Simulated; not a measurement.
## Molecular dynamics, with input and output: BNH4OF2 (part 1 of 5)

The run: molecular dynamics of BNH4OF2. Method and program: RKS LDA/def2-SVP.

It belongs to a series of runs on one base structure; here: dynamics from the highest image of the converged band.

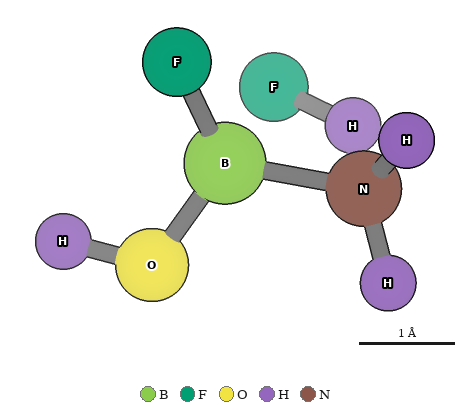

Fig. 1: The starting structure (ball-and-stick view, seen at a tilt). Bond lengths as drawn: B–F 1.34 Å, B–N 1.50 Å, B–O 1.36 Å, F–H 1.07 Å, H–N 1.03 Å and H–O 0.97 Å.

## Input file
```yaml
crystal:
  periodic: [false, false, false]
  atoms:
    - { symbol: B, position_ang: [-0.049858, 0.392843, 0.044262] }
    - { symbol: F, position_ang: [-0.257548, -0.215119, 1.79313] }
    - { symbol: F, position_ang: [1.098117, -0.220183, -0.280526] }
    - { symbol: O, position_ang: [-1.214108, 0.12487, -0.602093] }
    - { symbol: H, position_ang: [-1.228504, -0.779456, -0.964081] }
    - { symbol: "N", position_ang: [0.057295, 1.746972, 0.671949] }
    - { symbol: H, position_ang: [0.977478, 2.195869, 0.596842] }
    - { symbol: H, position_ang: [-0.699604, 2.395496, 0.424999] }
    - { symbol: H, position_ang: [-0.145071, 0.850511, 1.741919] }
basis:
  gaussian: { orbitals: def2-SVP }
hamiltonian:
  xc: lda
md:
  timestep: 0.5
  n_steps: 200
  ensemble: nve
  temperature: 100.0
  initial_velocities: maxwell_boltzmann
  seed: 4375
```

Launch command:
```bash
dft run input.yaml --threads 2 --pin off --max-ram 3072MiB --backend cpu --events-out ev --progress --plain --runs-dir out
```

## What the program printed
```
Engine: dft, x86_64-unknown-linux-gnu
Functional definition: SPW92
  exchange = slater_x
  correlation = pw_c
997 factors; their error is unknown
mean field evaluation 1: about -9629.8081 eV, gradient 7.6e1 eV
mean field evaluation 2: about -9608.8466 eV, gradient 1.3e2 eV
mean field evaluation 4: about -9639.9336 eV, gradient 6.6e0 eV
mean field evaluation 8: about -9640.0041 eV, gradient 2.1e-1 eV
mean field evaluation 16: about -9639.9596 eV, gradient 1.4e-4 eV
mean field -9639.95964129 eV, -354.2619826181 hartree, gradient 5.1e-5 eV, S^2 0.000000; 0 other end points of the search recorded, 0 dependent functions left out
the calculation of the forces begins
reference -9639.95966837 eV, -354.2619836133 hartree; 21, 21 occupied and 69, 69 virtual orbitals, 997 factors
md step     0: t =     0.00 fs  T =   100.0 K  F+E_penalty+E_count = -9639.95964129 eV  E_kin = 0.090482 eV  conserved = -9639.86915929 eV  (27 SCF iters)
these checks for a lower state are left out or cut short: starts, cluster_reference, orbital_swaps, neighbouring_geometries, increment
997 factors; their error is unknown
mean field -9639.95813109 eV, -354.2619271194 hartree, gradient 1.0e-5 eV, S^2 0.000000; 0 other end points of the search recorded, 0 dependent functions left out
the calculation of the forces begins
reference -9639.95815812 eV, -354.2619281127 hartree; 21, 21 occupied and 69, 69 virtual orbitals, 997 factors
md step     1: t =     0.50 fs  T =    98.4 K  F+E_penalty+E_count = -9639.95813109 eV  E_kin = 0.089003 eV  conserved = -9639.86912792 eV  (30 SCF iters)
[... from here on the SCF iterations and repeated set-up lines of each step are left out, up to the last step ...]
md step     2: t =     1.00 fs  T =    94.0 K  F+E_penalty+E_count = -9639.95409600 eV  E_kin = 0.085051 eV  conserved = -9639.86904548 eV  (30 SCF iters)
md step     3: t =     1.50 fs  T =    88.3 K  F+E_penalty+E_count = -9639.94881105 eV  E_kin = 0.079862 eV  conserved = -9639.86894856 eV  (30 SCF iters)
md step     4: t =     2.00 fs  T =    82.8 K  F+E_penalty+E_count = -9639.94376858 eV  E_kin = 0.074886 eV  conserved = -9639.86888301 eV  (30 SCF iters)
md step     5: t =     2.50 fs  T =    78.6 K  F+E_penalty+E_count = -9639.93997611 eV  E_kin = 0.071097 eV  conserved = -9639.86887892 eV  (29 SCF iters)
md step     6: t =     3.00 fs  T =    75.8 K  F+E_penalty+E_count = -9639.93749818 eV  E_kin = 0.068565 eV  conserved = -9639.86893292 eV  (30 SCF iters)
md step     7: t =     3.50 fs  T =    73.5 K  F+E_penalty+E_count = -9639.93550640 eV  E_kin = 0.066495 eV  conserved = -9639.86901092 eV  (30 SCF iters)
md step     8: t =     4.00 fs  T =    70.4 K  F+E_penalty+E_count = -9639.93279680 eV  E_kin = 0.063728 eV  conserved = -9639.86906907 eV  (30 SCF iters)
md step     9: t =     4.50 fs  T =    65.6 K  F+E_penalty+E_count = -9639.92846284 eV  E_kin = 0.059385 eV  conserved = -9639.86907741 eV  (29 SCF iters)
md step    10: t =     5.00 fs  T =    58.9 K  F+E_penalty+E_count = -9639.92236361 eV  E_kin = 0.053331 eV  conserved = -9639.86903229 eV  (30 SCF iters)
md step    11: t =     5.50 fs  T =    51.1 K  F+E_penalty+E_count = -9639.91519023 eV  E_kin = 0.046236 eV  conserved = -9639.86895398 eV  (29 SCF iters)
md step    12: t =     6.00 fs  T =    43.4 K  F+E_penalty+E_count = -9639.90815919 eV  E_kin = 0.039285 eV  conserved = -9639.86887433 eV  (31 SCF iters)
md step    13: t =     6.50 fs  T =    37.2 K  F+E_penalty+E_count = -9639.90251392 eV  E_kin = 0.033690 eV  conserved = -9639.86882363 eV  (31 SCF iters)
md step    14: t =     7.00 fs  T =    33.4 K  F+E_penalty+E_count = -9639.89904856 eV  E_kin = 0.030229 eV  conserved = -9639.86881973 eV  (23 SCF iters)
md step    15: t =     7.50 fs  T =    32.0 K  F+E_penalty+E_count = -9639.89782557 eV  E_kin = 0.028963 eV  conserved = -9639.86886256 eV  (31 SCF iters)
md step    16: t =     8.00 fs  T =    32.3 K  F+E_penalty+E_count = -9639.89817726 eV  E_kin = 0.029243 eV  conserved = -9639.86893413 eV  (31 SCF iters)
md step    17: t =     8.50 fs  T =    33.1 K  F+E_penalty+E_count = -9639.89899077 eV  E_kin = 0.029986 eV  conserved = -9639.86900440 eV  (31 SCF iters)
md step    18: t =     9.00 fs  T =    33.3 K  F+E_penalty+E_count = -9639.89918156 eV  E_kin = 0.030139 eV  conserved = -9639.86904220 eV  (27 SCF iters)
md step    19: t =     9.50 fs  T =    32.2 K  F+E_penalty+E_count = -9639.89817656 eV  E_kin = 0.029147 eV  conserved = -9639.86902941 eV  (31 SCF iters)
md step    20: t =    10.00 fs  T =    30.1 K  F+E_penalty+E_count = -9639.89618767 eV  E_kin = 0.027216 eV  conserved = -9639.86897137 eV  (30 SCF iters)
md step    21: t =    10.50 fs  T =    27.9 K  F+E_penalty+E_count = -9639.89411744 eV  E_kin = 0.025220 eV  conserved = -9639.86889792 eV  (30 SCF iters)
md step    22: t =    11.00 fs  T =    26.8 K  F+E_penalty+E_count = -9639.89310400 eV  E_kin = 0.024257 eV  conserved = -9639.86884718 eV  (30 SCF iters)
md step    23: t =    11.50 fs  T =    27.7 K  F+E_penalty+E_count = -9639.89393190 eV  E_kin = 0.025086 eV  conserved = -9639.86884568 eV  (30 SCF iters)
md step    24: t =    12.00 fs  T =    30.6 K  F+E_penalty+E_count = -9639.89662534 eV  E_kin = 0.027732 eV  conserved = -9639.86889360 eV  (30 SCF iters)
md step    25: t =    12.50 fs  T =    34.8 K  F+E_penalty+E_count = -9639.90044416 eV  E_kin = 0.031478 eV  conserved = -9639.86896606 eV  (30 SCF iters)
md step    26: t =    13.00 fs  T =    38.9 K  F+E_penalty+E_count = -9639.90426107 eV  E_kin = 0.035232 eV  conserved = -9639.86902889 eV  (30 SCF iters)
md step    27: t =    13.50 fs  T =    42.0 K  F+E_penalty+E_count = -9639.90709003 eV  E_kin = 0.038034 eV  conserved = -9639.86905631 eV  (31 SCF iters)
md step    28: t =    14.00 fs  T =    43.6 K  F+E_penalty+E_count = -9639.90849290 eV  E_kin = 0.039452 eV  conserved = -9639.86904057 eV  (31 SCF iters)
md step    29: t =    14.50 fs  T =    43.9 K  F+E_penalty+E_count = -9639.90870110 eV  E_kin = 0.039708 eV  conserved = -9639.86899354 eV  (31 SCF iters)
md step    30: t =    15.00 fs  T =    43.7 K  F+E_penalty+E_count = -9639.90843886 eV  E_kin = 0.039500 eV  conserved = -9639.86893840 eV  (31 SCF iters)
md step    31: t =    15.50 fs  T =    43.8 K  F+E_penalty+E_count = -9639.90856388 eV  E_kin = 0.039664 eV  conserved = -9639.86889939 eV  (31 SCF iters)
md step    32: t =    16.00 fs  T =    45.1 K  F+E_penalty+E_count = -9639.90968570 eV  E_kin = 0.040793 eV  conserved = -9639.86889255 eV  (32 SCF iters)
md step    33: t =    16.50 fs  T =    47.5 K  F+E_penalty+E_count = -9639.91191092 eV  E_kin = 0.042990 eV  conserved = -9639.86892086 eV  (31 SCF iters)
md step    34: t =    17.00 fs  T =    50.7 K  F+E_penalty+E_count = -9639.91480460 eV  E_kin = 0.045833 eV  conserved = -9639.86897156 eV  (31 SCF iters)
md step    35: t =    17.50 fs  T =    53.7 K  F+E_penalty+E_count = -9639.91758676 eV  E_kin = 0.048565 eV  conserved = -9639.86902212 eV  (32 SCF iters)
md step    36: t =    18.00 fs  T =    55.7 K  F+E_penalty+E_count = -9639.91948280 eV  E_kin = 0.050433 eV  conserved = -9639.86904979 eV  (28 SCF iters)
md step    37: t =    18.50 fs  T =    56.4 K  F+E_penalty+E_count = -9639.92007496 eV  E_kin = 0.051032 eV  conserved = -9639.86904262 eV  (31 SCF iters)
md step    38: t =    19.00 fs  T =    55.8 K  F+E_penalty+E_count = -9639.91948222 eV  E_kin = 0.050476 eV  conserved = -9639.86900650 eV  (31 SCF iters)
md step    39: t =    19.50 fs  T =    54.5 K  F+E_penalty+E_count = -9639.91826721 eV  E_kin = 0.049305 eV  conserved = -9639.86896213 eV  (32 SCF iters)
md step    40: t =    20.00 fs  T =    53.3 K  F+E_penalty+E_count = -9639.91711978 eV  E_kin = 0.048187 eV  conserved = -9639.86893237 eV  (31 SCF iters)
md step    41: t =    20.50 fs  T =    52.6 K  F+E_penalty+E_count = -9639.91650352 eV  E_kin = 0.047574 eV  conserved = -9639.86892979 eV  (32 SCF iters)
md step    42: t =    21.00 fs  T =    52.5 K  F+E_penalty+E_count = -9639.91646110 eV  E_kin = 0.047510 eV  conserved = -9639.86895124 eV  (31 SCF iters)
md step    43: t =    21.50 fs  T =    52.7 K  F+E_penalty+E_count = -9639.91665848 eV  E_kin = 0.047676 eV  conserved = -9639.86898278 eV  (30 SCF iters)
md step    44: t =    22.00 fs  T =    52.6 K  F+E_penalty+E_count = -9639.91659864 eV  E_kin = 0.047590 eV  conserved = -9639.86900864 eV  (32 SCF iters)
md step    45: t =    22.50 fs  T =    51.8 K  F+E_penalty+E_count = -9639.91586963 eV  E_kin = 0.046851 eV  conserved = -9639.86901817 eV  (31 SCF iters)
md step    46: t =    23.00 fs  T =    50.1 K  F+E_penalty+E_count = -9639.91431618 eV  E_kin = 0.045308 eV  conserved = -9639.86900833 eV  (31 SCF iters)
md step    47: t =    23.50 fs  T =    47.6 K  F+E_penalty+E_count = -9639.91208691 eV  E_kin = 0.043103 eV  conserved = -9639.86898414 eV  (32 SCF iters)
md step    48: t =    24.00 fs  T =    44.9 K  F+E_penalty+E_count = -9639.90955627 eV  E_kin = 0.040600 eV  conserved = -9639.86895610 eV  (32 SCF iters)
md step    49: t =    24.50 fs  T =    42.2 K  F+E_penalty+E_count = -9639.90716074 eV  E_kin = 0.038225 eV  conserved = -9639.86893585 eV  (32 SCF iters)
md step    50: t =    25.00 fs  T =    40.1 K  F+E_penalty+E_count = -9639.90521695 eV  E_kin = 0.036286 eV  conserved = -9639.86893127 eV  (30 SCF iters)
md step    51: t =    25.50 fs  T =    38.5 K  F+E_penalty+E_count = -9639.90380080 eV  E_kin = 0.034858 eV  conserved = -9639.86894244 eV  (30 SCF iters)
md step    52: t =    26.00 fs  T =    37.3 K  F+E_penalty+E_count = -9639.90274856 eV  E_kin = 0.033788 eV  conserved = -9639.86896100 eV  (31 SCF iters)
md step    53: t =    26.50 fs  T =    36.3 K  F+E_penalty+E_count = -9639.90178700 eV  E_kin = 0.032813 eV  conserved = -9639.86897427 eV  (29 SCF iters)
md step    54: t =    27.00 fs  T =    35.1 K  F+E_penalty+E_count = -9639.90072653 eV  E_kin = 0.031754 eV  conserved = -9639.86897288 eV  (30 SCF iters)
md step    55: t =    27.50 fs  T =    33.9 K  F+E_penalty+E_count = -9639.89959973 eV  E_kin = 0.030642 eV  conserved = -9639.86895778 eV  (27 SCF iters)
md step    56: t =    28.00 fs  T =    32.8 K  F+E_penalty+E_count = -9639.89864341 eV  E_kin = 0.029703 eV  conserved = -9639.86894038 eV  (30 SCF iters)
md step    57: t =    28.50 fs  T =    32.3 K  F+E_penalty+E_count = -9639.89812477 eV  E_kin = 0.029190 eV  conserved = -9639.86893457 eV  (30 SCF iters)
md step    58: t =    29.00 fs  T =    32.3 K  F+E_penalty+E_count = -9639.89813639 eV  E_kin = 0.029191 eV  conserved = -9639.86894493 eV  (29 SCF iters)
md step    59: t =    29.50 fs  T =    32.7 K  F+E_penalty+E_count = -9639.89852651 eV  E_kin = 0.029563 eV  conserved = -9639.86896329 eV  (30 SCF iters)
md step    60: t =    30.00 fs  T =    33.2 K  F+E_penalty+E_count = -9639.89902124 eV  E_kin = 0.030046 eV  conserved = -9639.86897494 eV  (29 SCF iters)
md step    61: t =    30.50 fs  T =    33.7 K  F+E_penalty+E_count = -9639.89943847 eV  E_kin = 0.030467 eV  conserved = -9639.86897154 eV  (29 SCF iters)
md step    62: t =    31.00 fs  T =    34.1 K  F+E_penalty+E_count = -9639.89981860 eV  E_kin = 0.030863 eV  conserved = -9639.86895590 eV  (29 SCF iters)
md step    63: t =    31.50 fs  T =    34.8 K  F+E_penalty+E_count = -9639.90038900 eV  E_kin = 0.031451 eV  conserved = -9639.86893840 eV  (30 SCF iters)
md step    64: t =    32.00 fs  T =    35.9 K  F+E_penalty+E_count = -9639.90141115 eV  E_kin = 0.032482 eV  conserved = -9639.86892906 eV  (29 SCF iters)
md step    65: t =    32.50 fs  T =    37.7 K  F+E_penalty+E_count = -9639.90302605 eV  E_kin = 0.034094 eV  conserved = -9639.86893245 eV  (29 SCF iters)
md step    66: t =    33.00 fs  T =    40.0 K  F+E_penalty+E_count = -9639.90517877 eV  E_kin = 0.036231 eV  conserved = -9639.86894732 eV  (29 SCF iters)
md step    67: t =    33.50 fs  T =    42.7 K  F+E_penalty+E_count = -9639.90763298 eV  E_kin = 0.038664 eV  conserved = -9639.86896877 eV  (30 SCF iters)
md step    68: t =    34.00 fs  T =    45.4 K  F+E_penalty+E_count = -9639.91004821 eV  E_kin = 0.041058 eV  conserved = -9639.86898988 eV  (30 SCF iters)
md step    69: t =    34.50 fs  T =    47.6 K  F+E_penalty+E_count = -9639.91209348 eV  E_kin = 0.043091 eV  conserved = -9639.86900245 eV  (30 SCF iters)
md step    70: t =    35.00 fs  T =    49.3 K  F+E_penalty+E_count = -9639.91357998 eV  E_kin = 0.044581 eV  conserved = -9639.86899884 eV  (30 SCF iters)
md step    71: t =    35.50 fs  T =    50.4 K  F+E_penalty+E_count = -9639.91457921 eV  E_kin = 0.045603 eV  conserved = -9639.86897598 eV  (29 SCF iters)
md step    72: t =    36.00 fs  T =    51.4 K  F+E_penalty+E_count = -9639.91546148 eV  E_kin = 0.046521 eV  conserved = -9639.86894072 eV  (29 SCF iters)
md step    73: t =    36.50 fs  T =    52.9 K  F+E_penalty+E_count = -9639.91678118 eV  E_kin = 0.047871 eV  conserved = -9639.86891027 eV  (29 SCF iters)
md step    74: t =    37.00 fs  T =    55.4 K  F+E_penalty+E_count = -9639.91900528 eV  E_kin = 0.050100 eV  conserved = -9639.86890522 eV  (28 SCF iters)
md step    75: t =    37.50 fs  T =    58.9 K  F+E_penalty+E_count = -9639.92220247 eV  E_kin = 0.053267 eV  conserved = -9639.86893525 eV  (29 SCF iters)
md step    76: t =    38.00 fs  T =    62.9 K  F+E_penalty+E_count = -9639.92590195 eV  E_kin = 0.056912 eV  conserved = -9639.86898957 eV  (29 SCF iters)
md step    77: t =    38.50 fs  T =    66.6 K  F+E_penalty+E_count = -9639.92926395 eV  E_kin = 0.060224 eV  conserved = -9639.86904032 eV  (29 SCF iters)
md step    78: t =    39.00 fs  T =    69.0 K  F+E_penalty+E_count = -9639.93150261 eV  E_kin = 0.062443 eV  conserved = -9639.86905994 eV  (29 SCF iters)
md step    79: t =    39.50 fs  T =    69.9 K  F+E_penalty+E_count = -9639.93230707 eV  E_kin = 0.063269 eV  conserved = -9639.86903763 eV  (29 SCF iters)
md step    80: t =    40.00 fs  T =    69.6 K  F+E_penalty+E_count = -9639.93200285 eV  E_kin = 0.063016 eV  conserved = -9639.86898684 eV  (29 SCF iters)
md step    81: t =    40.50 fs  T =    69.0 K  F+E_penalty+E_count = -9639.93135985 eV  E_kin = 0.062425 eV  conserved = -9639.86893438 eV  (29 SCF iters)
md step    82: t =    41.00 fs  T =    68.8 K  F+E_penalty+E_count = -9639.93118191 eV  E_kin = 0.062276 eV  conserved = -9639.86890593 eV  (30 SCF iters)
md step    83: t =    41.50 fs  T =    69.6 K  F+E_penalty+E_count = -9639.93190798 eV  E_kin = 0.062994 eV  conserved = -9639.86891396 eV  (29 SCF iters)
md step    84: t =    42.00 fs  T =    71.2 K  F+E_penalty+E_count = -9639.93341351 eV  E_kin = 0.064459 eV  conserved = -9639.86895411 eV  (29 SCF iters)
md step    85: t =    42.50 fs  T =    73.0 K  F+E_penalty+E_count = -9639.93507246 eV  E_kin = 0.066063 eV  conserved = -9639.86900957 eV  (29 SCF iters)
md step    86: t =    43.00 fs  T =    74.0 K  F+E_penalty+E_count = -9639.93602042 eV  E_kin = 0.066963 eV  conserved = -9639.86905761 eV  (30 SCF iters)
md step    87: t =    43.50 fs  T =    73.4 K  F+E_penalty+E_count = -9639.93550727 eV  E_kin = 0.066429 eV  conserved = -9639.86907846 eV  (29 SCF iters)
md step    88: t =    44.00 fs  T =    70.9 K  F+E_penalty+E_count = -9639.93321360 eV  E_kin = 0.064153 eV  conserved = -9639.86906081 eV  (29 SCF iters)
md step    89: t =    44.50 fs  T =    66.8 K  F+E_penalty+E_count = -9639.92942626 eV  E_kin = 0.060419 eV  conserved = -9639.86900740 eV  (30 SCF iters)
md step    90: t =    45.00 fs  T =    61.9 K  F+E_penalty+E_count = -9639.92498675 eV  E_kin = 0.056049 eV  conserved = -9639.86893767 eV  (29 SCF iters)
md step    91: t =    45.50 fs  T =    57.6 K  F+E_penalty+E_count = -9639.92098369 eV  E_kin = 0.052102 eV  conserved = -9639.86888197 eV  (29 SCF iters)
md step    92: t =    46.00 fs  T =    54.6 K  F+E_penalty+E_count = -9639.91827839 eV  E_kin = 0.049410 eV  conserved = -9639.86886836 eV  (29 SCF iters)
md step    93: t =    46.50 fs  T =    53.2 K  F+E_penalty+E_count = -9639.91707671 eV  E_kin = 0.048171 eV  conserved = -9639.86890578 eV  (30 SCF iters)
md step    94: t =    47.00 fs  T =    52.9 K  F+E_penalty+E_count = -9639.91679754 eV  E_kin = 0.047822 eV  conserved = -9639.86897594 eV  (27 SCF iters)
md step    95: t =    47.50 fs  T =    52.3 K  F+E_penalty+E_count = -9639.91635441 eV  E_kin = 0.047312 eV  conserved = -9639.86904267 eV  (29 SCF iters)
md step    96: t =    48.00 fs  T =    50.5 K  F+E_penalty+E_count = -9639.91471840 eV  E_kin = 0.045648 eV  conserved = -9639.86907002 eV  (29 SCF iters)
md step    97: t =    48.50 fs  T =    46.9 K  F+E_penalty+E_count = -9639.91146554 eV  E_kin = 0.042423 eV  conserved = -9639.86904281 eV  (29 SCF iters)
md step    98: t =    49.00 fs  T =    42.0 K  F+E_penalty+E_count = -9639.90701446 eV  E_kin = 0.038042 eV  conserved = -9639.86897272 eV  (30 SCF iters)
md step    99: t =    49.50 fs  T =    37.1 K  F+E_penalty+E_count = -9639.90245000 eV  E_kin = 0.033559 eV  conserved = -9639.86889111 eV  (30 SCF iters)
md step   100: t =    50.00 fs  T =    33.4 K  F+E_penalty+E_count = -9639.89903993 eV  E_kin = 0.030207 eV  conserved = -9639.86883336 eV  (30 SCF iters)
md step   101: t =    50.50 fs  T =    31.9 K  F+E_penalty+E_count = -9639.89768486 eV  E_kin = 0.028862 eV  conserved = -9639.86882311 eV  (29 SCF iters)
md step   102: t =    51.00 fs  T =    32.8 K  F+E_penalty+E_count = -9639.89854618 eV  E_kin = 0.029683 eV  conserved = -9639.86886334 eV  (32 SCF iters)
md step   103: t =    51.50 fs  T =    35.4 K  F+E_penalty+E_count = -9639.90099677 eV  E_kin = 0.032061 eV  conserved = -9639.86893624 eV  (32 SCF iters)
md step   104: t =    52.00 fs  T =    38.6 K  F+E_penalty+E_count = -9639.90389818 eV  E_kin = 0.034887 eV  conserved = -9639.86901099 eV  (32 SCF iters)
md step   105: t =    52.50 fs  T =    40.9 K  F+E_penalty+E_count = -9639.90608384 eV  E_kin = 0.037028 eV  conserved = -9639.86905578 eV  (31 SCF iters)
md step   106: t =    53.00 fs  T =    41.8 K  F+E_penalty+E_count = -9639.90685709 eV  E_kin = 0.037807 eV  conserved = -9639.86905053 eV  (31 SCF iters)
md step   107: t =    53.50 fs  T =    41.2 K  F+E_penalty+E_count = -9639.90630252 eV  E_kin = 0.037306 eV  conserved = -9639.86899647 eV  (31 SCF iters)
md step   108: t =    54.00 fs  T =    40.2 K  F+E_penalty+E_count = -9639.90526138 eV  E_kin = 0.036343 eV  conserved = -9639.86891821 eV  (31 SCF iters)
md step   109: t =    54.50 fs  T =    39.9 K  F+E_penalty+E_count = -9639.90494510 eV  E_kin = 0.036091 eV  conserved = -9639.86885446 eV  (31 SCF iters)
md step   110: t =    55.00 fs  T =    41.4 K  F+E_penalty+E_count = -9639.90633647 eV  E_kin = 0.037498 eV  conserved = -9639.86883894 eV  (31 SCF iters)
md step   111: t =    55.50 fs  T =    45.1 K  F+E_penalty+E_count = -9639.90967147 eV  E_kin = 0.040790 eV  conserved = -9639.86888197 eV  (30 SCF iters)
md step   112: t =    56.00 fs  T =    50.1 K  F+E_penalty+E_count = -9639.91428481 eV  E_kin = 0.045321 eV  conserved = -9639.86896372 eV  (28 SCF iters)
md step   113: t =    56.50 fs  T =    55.1 K  F+E_penalty+E_count = -9639.91891214 eV  E_kin = 0.049866 eV  conserved = -9639.86904589 eV  (31 SCF iters)
md step   114: t =    57.00 fs  T =    58.8 K  F+E_penalty+E_count = -9639.92227888 eV  E_kin = 0.053187 eV  conserved = -9639.86909210 eV  (32 SCF iters)
md step   115: t =    57.50 fs  T =    60.3 K  F+E_penalty+E_count = -9639.92366513 eV  E_kin = 0.054580 eV  conserved = -9639.86908472 eV  (32 SCF iters)
```

The LDA/def2-SVP dynamics run behind this (9 atoms in its input) needed 2.1 min of wall time on 2 threads of Intel Xeon Platinum 8488C (Sapphire Rapids), with a peak memory of 0.13 GiB. The host was shared with other jobs. The program was a development build.
